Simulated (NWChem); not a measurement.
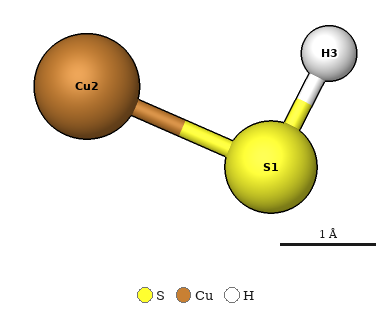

The input geometry (ball-and-stick view, seen on its broad side; atoms are numbered from 1 in the order of the input). Sticks mark near contacts. Bond lengths as drawn: Cu–S 2.12 Å and H–S 1.35 Å.

## CuHS: energy and gradient calculation

- system: CuHS
- method: HF/STO-3G, RHF (NWChem 7.3.0)

The run did not end well. The geometry comes from this level: PBE0-D4/def2-TZVP.

### Input
```
START cuhs
TITLE "CuHS"
memory 2200 mb
GEOMETRY units angstrom noautosym nocenter noautoz
  S     -0.511900     0.570500    -0.230300
  Cu     1.309500     0.076500     0.729600
  H     -0.808400    -0.711800    -0.512600
END
BASIS spherical bse
  * library STO-3G
END
SCF
  thresh 1e-08
  maxiter 80
  noprint "final vectors analysis"
END
TASK scf gradient
```

Run on 1 thread of Intel Xeon (Sapphire Rapids), 16 GiB of memory available, shared host.

Launch command:
```bash
nwchem cuhs.nw > cuhs.out
```

### The program's output
```
Northwest Computational Chemistry Package (NWChem) 7.3.0
             --------------------------------------------------------

           Job information
           ---------------

    nwchem branch   = 7.3.0
    use scalapack   = T
    input           = cuhs.nw
    prefix          = cuhs.
    data base       = ./cuhs.db
    status          = startup
    nproc           =        1

           Memory information
           ------------------

    heap     =     72089598 doubles =      550.0 Mbytes
    stack    =     72089595 doubles =      550.0 Mbytes
    global   =    144179200 doubles =     1100.0 Mbytes (distinct from heap & stack)
    total    =    288358393 doubles =     2200.0 Mbytes
    verify   = yes
    hardfail = no

           Directory information
           ---------------------

  0 permanent = .
  0 scratch   = .

                                NWChem Input Module
                                -------------------

                                       CuHS
                                       ----

 Scaling coordinates for geometry "geometry" by  1.889725989
 (inverse scale =  0.529177249)

                             Geometry "geometry" -> ""
                             -------------------------

 Output coordinates in angstroms (scale by  1.889725989 to convert to a.u.)

  No.       Tag          Charge          X              Y              Z
 ---- ---------------- ---------- -------------- -------------- --------------
    1 S                   16.0000    -0.51190000     0.57050000    -0.23030000
    2 Cu                  29.0000     1.30950000     0.07650000     0.72960000
    3 H                    1.0000    -0.80840000    -0.71180000    -0.51260000

      Atomic Mass
      -----------

      S                 31.972070
      Cu                62.929800
      H                  1.007825

 Effective nuclear repulsion energy (a.u.)     128.2088836527

            Nuclear Dipole moment (a.u.)
            ----------------------------
        X                 Y               Z
 ---------------- ---------------- ----------------
    54.7580230533    20.0966689708    32.0516424923

            XYZ format geometry
            -------------------
     3
 geometry
 S                    -0.51190000     0.57050000    -0.23030000
 Cu                    1.30950000     0.07650000     0.72960000
 H                    -0.80840000    -0.71180000    -0.51260000

 ==============================================================================
                                internuclear distances
 ------------------------------------------------------------------------------
       center one      |      center two      | atomic units |  angstroms
 ------------------------------------------------------------------------------
    2 Cu               |   1 S                |     4.00111  |     2.11730
    3 H                |   1 S                |     2.54370  |     1.34607
 ------------------------------------------------------------------------------
                         number of included internuclear distances:          2
 ==============================================================================

 ==============================================================================
                                 internuclear angles
 ------------------------------------------------------------------------------
        center 1       |       center 2       |       center 3       |  degrees
 ------------------------------------------------------------------------------
    2 Cu               |   1 S                |   3 H                |    93.57
 ------------------------------------------------------------------------------
                            number of included internuclear angles:          1
 ==============================================================================

 Summary of "ao basis" -> "" (spherical)
 ------------------------------------------------------------------------------
       Tag                 Description            Shells   Functions and Types
 ---------------- ------------------------------  ------  ---------------------
 *                           STO-3G                   on all atoms

                      Basis "ao basis" -> "ao basis" (spherical)
                      -----
  [basis functions not shown]

 Summary of "ao basis" -> "ao basis" (spherical)
 ------------------------------------------------------------------------------
       Tag                 Description            Shells   Functions and Types
 ---------------- ------------------------------  ------  ---------------------
 S                           STO-3G                  5        9   3s2p
 Cu                          STO-3G                  8       18   4s3p1d
 H                           STO-3G                  1        1   1s

                                 NWChem SCF Module
                                 -----------------

                                       CuHS

  ao basis        = "ao basis"
  functions       =    28
  atoms           =     3
  closed shells   =    23
  open shells     =     0
  charge          =   0.00
  wavefunction    = RHF
  input vectors   = atomic
  output vectors  = ./cuhs.movecs
  use symmetry    = F
  symmetry adapt  = F

 Summary of "ao basis" -> "ao basis" (spherical)
 ------------------------------------------------------------------------------
       Tag                 Description            Shells   Functions and Types
 ---------------- ------------------------------  ------  ---------------------
 S                           STO-3G                  5        9   3s2p
 Cu                          STO-3G                  8       18   4s3p1d
 H                           STO-3G                  1        1   1s

 Forming initial guess at       0.0s

      Superposition of Atomic Density Guess
      -------------------------------------

 Sum of atomic energies:       -2013.43774937

      Non-variational initial energy
      ------------------------------

 Total energy =   -2012.977452
 1-e energy   =   -3085.099805
 2-e energy   =     943.913470
 HOMO         =       0.429695
 LUMO         =       0.456429

 Starting SCF solution at       0.1s

 ----------------------------------------------
         Quadratically convergent ROHF

 Convergence threshold     :          1.000E-08
 Maximum no. of iterations :           80
 Final Fock-matrix accuracy:          1.000E-10
 ----------------------------------------------

              iter       energy          gnorm     gmax       time
             ----- ------------------- --------- --------- --------
                 1    -1998.6668649250  1.33D+01  8.70D+00      0.1
  Setting level-shift to  20.46 to force positive preconditioner
                 2    -2010.3915739391  5.32D+00  3.60D+00      0.3
  Setting level-shift to   7.69 to force positive preconditioner
                 3    -2012.6034416164  1.73D+00  9.12D-01      0.4
                 4    -2013.5600812314  1.46D+00  9.89D-01      0.6
                 5    -2013.9480488033  8.43D-01  4.27D-01      0.8
                 6    -2014.0622596832  3.73D-01  1.29D-01      0.9
                 7    -2014.0829868655  1.49D-01  5.03D-02      1.0
                 8    -2014.0850953526  5.82D-03  2.72D-03      1.3
  ga_iter_lsolve: convergence stagnant ... aborting solve

 Disabled NR: increased maxiter to  90

                 9    -2014.0851131734  5.51D-03  2.30D-03      1.6
                10    -2014.0851201405  5.36D-03  2.10D-03      1.8
                11    -2014.0851256748  4.68D-03  2.18D-03      1.9
                12    -2014.0851376645  1.01D-02  3.76D-03      2.0
                13    -2014.0852027144  1.88D-02  7.68D-03      2.2
                14    -2014.0855332026  5.93D-02  2.96D-02      2.5
                15    -2014.0859256069  5.85D-02  3.30D-02      2.6
                16    -2014.0880725000  1.19D-01  6.20D-02      2.9
                17    -2014.0903423855  5.05D-02  2.62D-02      3.0
                18    -2014.0913401523  3.22D-02  1.57D-02      3.2
                19    -2014.0914900295  2.03D-02  9.72D-03      3.3
                20    -2014.0915322429  8.70D-03  3.52D-03      3.4
                21    -2014.0915374603  2.74D-03  1.02D-03      3.5
                22    -2014.0915393170  3.35D-03  1.21D-03      3.7
                23    -2014.0915408259  3.11D-03  1.60D-03      3.8
                24    -2014.0915427072  5.82D-03  3.16D-03      3.9
                25    -2014.0915523954  1.69D-02  8.44D-03      4.1
                26    -2014.0915667304  9.93D-03  5.15D-03      4.2
                27    -2014.0915730506  4.84D-03  2.67D-03      4.3
                28    -2014.0915752521  3.49D-03  1.90D-03      4.4
                29    -2014.0915755471  1.13D-03  6.20D-04      4.6
                30    -2014.0915756069  4.76D-04  2.51D-04      4.7
                31    -2014.0915756156  1.84D-04  8.35D-05      4.8
                32    -2014.0915756181  8.36D-05  3.20D-05      4.9
                33    -2014.0915756191  7.83D-05  3.79D-05      5.1
                34    -2014.0915756194  4.91D-05  2.37D-05      5.2
                35    -2014.0915756197  7.27D-05  3.85D-05      5.4
                36    -2014.0915756218  1.64D-04  9.28D-05      5.7
                37    -2014.0915756247  1.14D-04  4.68D-05      5.8
                38    -2014.0915756266  1.27D-04  7.39D-05      5.9
                39    -2014.0915756275  1.04D-04  6.26D-05      6.1
                40    -2014.0915756277  3.61D-05  2.00D-05      6.2
                41    -2014.0915756277  1.06D-05  4.13D-06      6.3
                42    -2014.0915756277  9.39D-06  5.35D-06      6.5
                43    -2014.0915756278  5.17D-06  2.34D-06      6.6
                44    -2014.0915756277  1.93D-06  9.20D-07      6.7
                45    -2014.0915756277  7.06D-07  3.23D-07      6.8
                46    -2014.0915756277  2.27D-07  1.04D-07      7.0
                47    -2014.0915756277  9.60D-07  4.44D-07      7.2
                48    -2014.0915756278  1.91D-06  8.05D-07      7.6
                49    -2014.0915756277  3.01D-06  2.19D-06      7.9
                50    -2014.0915768818  1.57D-02  6.83D-03      9.1
                51    -2014.0915768818  1.57D-02  6.84D-03      9.8
                52    -2014.0915914077  1.39D-02  5.22D-03     10.0
                53    -2014.0916282525  1.52D-02  6.08D-03     10.1
                54    -2014.0916625741  8.74D-03  3.67D-03     10.2
                55    -2014.0916868290  1.02D-02  3.97D-03     10.3
                56    -2014.0917072808  1.80D-02  8.19D-03     10.5
                57    -2014.0917483016  1.47D-02  5.36D-03     10.6
                58    -2014.0918154652  2.46D-02  1.09D-02     10.7
                59    -2014.0918599870  1.65D-02  7.53D-03     10.8
                60    -2014.0918927718  1.29D-02  5.20D-03     11.0
                61    -2014.0919149091  9.33D-03  3.48D-03     11.1
                62    -2014.0919440469  2.60D-02  1.32D-02     11.2
                63    -2014.0919964591  2.32D-02  1.17D-02     11.3
                64    -2014.0920470049  1.19D-02  4.66D-03     11.4
                65    -2014.0920728944  1.35D-02  6.83D-03     11.6
                66    -2014.0920832790  8.33D-03  4.08D-03     11.7
                67    -2014.0920899771  5.45D-03  2.23D-03     11.8
                68    -2014.0921013055  1.16D-02  5.77D-03     12.0
                69    -2014.0921175870  1.56D-02  8.00D-03     12.1
                70    -2014.0921338523  6.59D-03  2.35D-03     12.2
                71    -2014.0921405624  5.37D-03  2.35D-03     12.3
                72    -2014.0921437046  4.77D-03  2.25D-03     12.5
                73    -2014.0921469103  7.41D-03  3.41D-03     12.6
                74    -2014.0921537912  4.70D-03  1.84D-03     12.7
                75    -2014.0921630955  1.04D-02  5.02D-03     12.9
                76    -2014.0921724969  1.01D-02  4.66D-03     13.0
                77    -2014.0921770677  3.34D-03  1.42D-03     13.1
                78    -2014.0921793289  4.45D-03  1.92D-03     13.2
                79    -2014.0921829680  8.87D-03  4.04D-03     13.4
                80    -2014.0921922890  7.98D-03  3.45D-03     13.5
                81    -2014.0922042814  6.15D-03  2.10D-03     13.6
                82    -2014.0922119829  6.09D-03  2.59D-03     13.7
                83    -2014.0922153571  5.32D-03  2.57D-03     13.8
                84    -2014.0922173860  4.96D-03  2.38D-03     14.0
                85    -2014.0922205989  4.50D-03  1.45D-03     14.1
                86    -2014.0922258091  9.96D-03  5.03D-03     14.2
                87    -2014.0922317547  6.42D-03  3.45D-03     14.3
                88    -2014.0922337471  2.18D-03  7.33D-04     14.5
                89    -2014.0922346051  2.56D-03  1.11D-03     14.6
                90    -2014.0922359983  5.37D-03  3.03D-03     14.7

      Calculation failed to converge
      ------------------------------

       Final RHF  results
       ------------------

         Total SCF energy =  -2014.092235998326
      One-electron energy =  -3060.618488563997
      Two-electron energy =    918.317368912959
 Nuclear repulsion energy =    128.208883652712

        Time for solution =     14.6s

             Final eigenvalues
             -----------------

              1
    1 -325.8163
    2  -90.7599
    3  -40.4106
    4  -35.9365
    5  -35.8955
    6  -35.8725
    7   -8.6675
    8   -6.2990
    9   -6.2973
   10   -6.2946
   11   -5.1877
   12   -3.5394
   13   -3.5094
   14   -3.4957
   15   -0.9184
   16   -0.5130
   17   -0.4799
   18   -0.4483
   19   -0.4017
   20   -0.3606
   21   -0.3524
   22   -0.3120
   23   -0.2237
   24    0.1297
   25    0.1379
   26    0.3804
   27    0.4669
   28    0.5972

 center of mass
 --------------
 x =   1.28514671 y =   0.44010650 z =   0.74938687

 moments of inertia (a.u.)
 ------------------
          94.487563462100          63.006713171632        -137.289588407297
          63.006713171632         331.990038116002          32.776771519286
        -137.289588407297          32.776771519286         280.946199867673

  Mulliken analysis of the total density
  --------------------------------------

    Atom       Charge   Shell Charges
 -----------   ------   -------------------------------------------------------
    1 S   16    16.03   2.00  2.00  5.96  1.87  4.20
    2 Cu  29    28.97   2.00  2.00  6.00  2.00  5.95  1.84  1.26  7.93
    3 H    1     1.00   1.00

       Multipole analysis of the density wrt the origin
       ------------------------------------------------

     L   x y z        total         open         nuclear
     -   - - -        -----         ----         -------
     0   0 0 0     -0.000000      0.000000     46.000000

     1   1 0 0     -0.790918      0.000000     54.758023
     1   0 1 0     -0.103544      0.000000     20.096669
     1   0 0 1     -0.385451      0.000000     32.051642

     2   2 0 0    -26.894713      0.000000    194.891169
     2   1 1 0      1.783126      0.000000     -4.256988
     2   1 0 1     -2.973659      0.000000    107.158926
     2   0 2 0    -20.417769      0.000000     21.011780
     2   0 1 1      1.059803      0.000000     -0.423857
     2   0 0 2    -22.415455      0.000000     59.095889

 ------------------------------------------------------------------------
 scf_gradient: scf energy failed                   0
 ------------------------------------------------------------------------
 ------------------------------------------------------------------------
  current input line :
    17: TASK scf gradient
 ------------------------------------------------------------------------
 ------------------------------------------------------------------------
 This type of error is most commonly associated with calculations not reaching convergence criteria
 ------------------------------------------------------------------------

0:scf_gradient: scf energy failed:Received an Error in Communication
  Errorcode: -1
```

### What the run reported

- outcome: not converged
- basis functions: 28
- wall time: 15 s
- peak memory: 0.099 GiB

### Diagnosis

The run did not converge. Its last values aren't those of a finished run. Notes on the run: scf_gradient: scf energy failed.
